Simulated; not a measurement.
# Y on Nb(110): the work function

The potential energy of an electron, averaged over planes parallel to the surface, for a clean slab of Nb(110) and one with Y on its upper face (PBE). Zero is each slab's Fermi level.

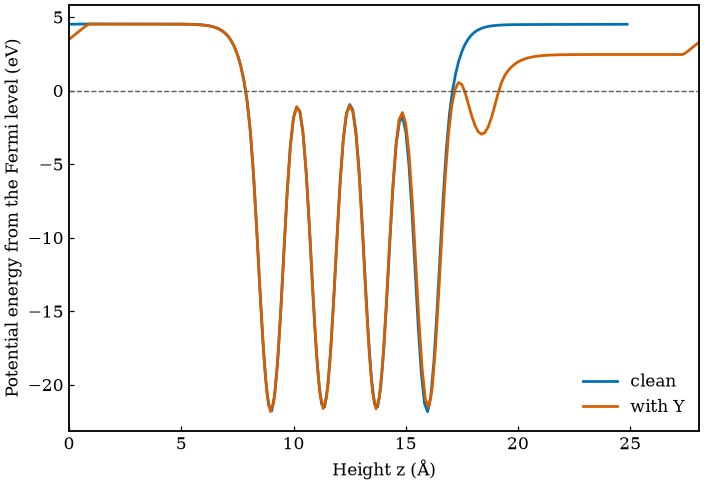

There is one Y atom to 30.8 Å² of surface. Y lowers the work function of the covered face from 4.49 to 2.45 eV; the bare lower face of the same slab stays at 4.52 eV. A drop means that the layer carries a dipole with its positive end outwards, of 0.35 e Å for each adsorbate. The slopes at the cell's edges are the counter-step of the dipole correction.

Unless a measurement is named, the values are calculated.

Run times and hardware (PBE, cutoff 420 eV), all on 4 threads of Arm Neoverse V2, shared host:

| run | formula | atoms | k-mesh | wall time |
| --- | --- | --- | --- | --- |
| relaxation of atoms | Nb | 4 | 12×12×1 | 16 s |
| relaxation of atoms and DOS | YNb16 | 17 | 6×6×1 | 7.6 min |
